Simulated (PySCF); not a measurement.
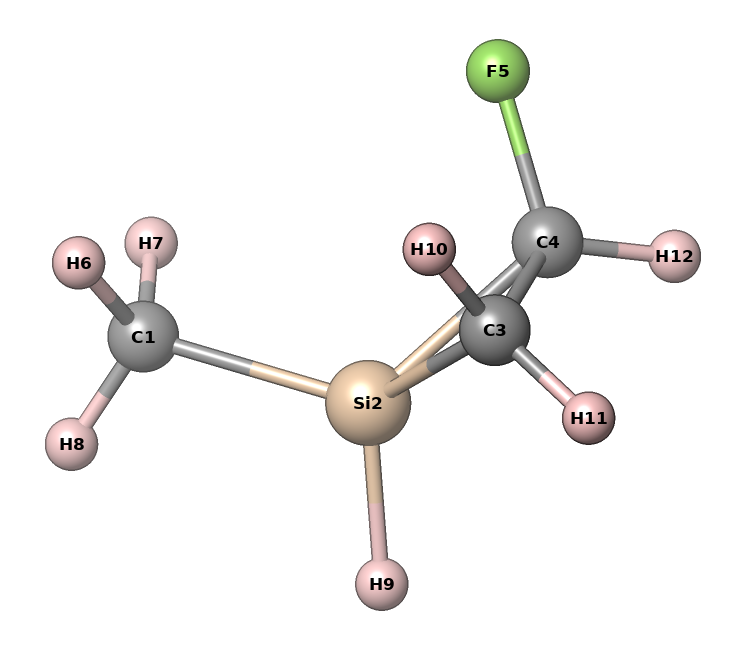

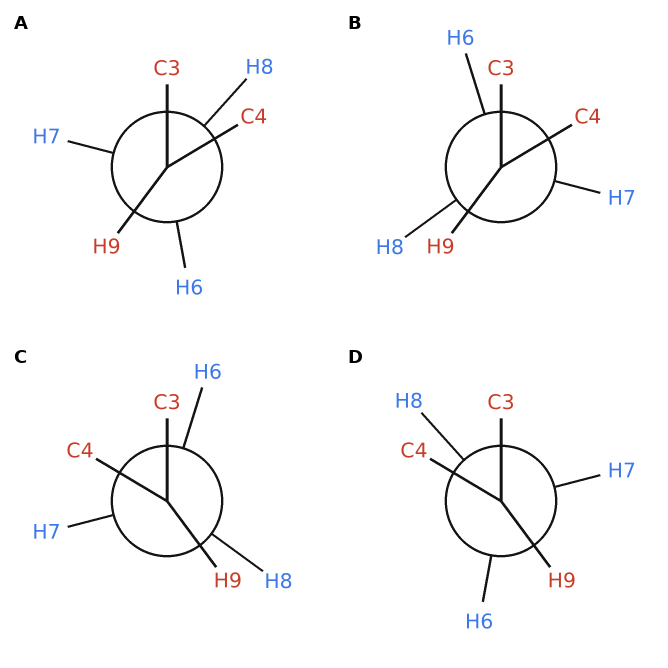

Depth is shown by fading: the farther an atom, the more it takes the colour of the background. Bonds that would overlap in a projection are set slightly apart. Geometry: a frame of a GFN2-xTB molecular-dynamics simulation, not a minimum.

Q: Which Newman projection shows the view along Si2–C1, with Si2 in front?

A: B. The torsion angle C3–Si2–C1–H6 is −10°, synperiplanar (eclipsed).

The PBE0/pcSseg-1 NMR shielding run behind this (12 atoms in its input) took 26 s on one thread (processor not recorded).
